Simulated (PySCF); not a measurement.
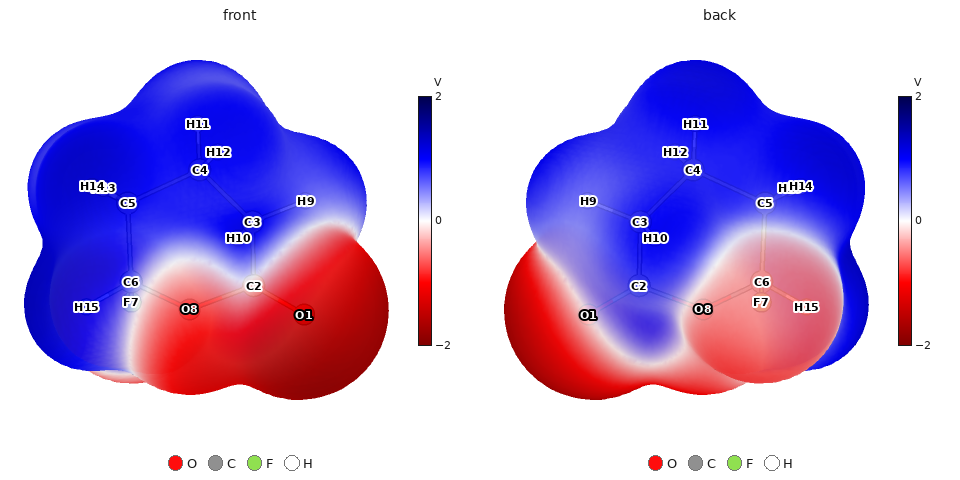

C₅H₇FO₂. The electrostatic potential painted on the density surface at 0.002 e/bohr³, seen from the front and from behind; the colour scale runs from red (negative) to blue (positive).

Geometry: PBE0-D3(BJ)/def2-SVP.

Level of theory: PBE0/def2-SVPD, SCF density, gas phase in PySCF.

```xyz
15

O    -0.9547    2.1833    1.8041
C    -0.4606    1.4768    0.9798
C    -1.1462    0.3606    0.2372
C    -0.2517   -0.8782    0.2285
C     1.1290   -0.5576   -0.3570
C     1.3852    0.9389   -0.4132
F     0.8297    1.4500   -1.5617
O     0.8644    1.6310    0.6773
H    -2.1126    0.1807    0.7238
H    -1.3367    0.7031   -0.7924
H    -0.7358   -1.6917   -0.3302
H    -0.1430   -1.2370    1.2636
H     1.9252   -1.0250    0.2401
H     1.2386   -0.9338   -1.3846
H     2.4578    1.1823   -0.4332
```

Question: Where is the surface potential most negative and most positive?

Answer: The most negative region (about −1.9 V, or −44 kcal/mol for a unit charge) lies over O1, the most positive (about +1.3 V, or +30 kcal/mol for a unit charge) over H15. O1 is a likely acceptor of a hydrogen bond.

Question: How polar is the molecule by this calculation?

Answer: Its dipole moment is 4.58 D.

The TDDFT PBE0/def2-SVPD run behind this (15 atoms in its input) took 2.2 min of wall time on one thread (processor not recorded).
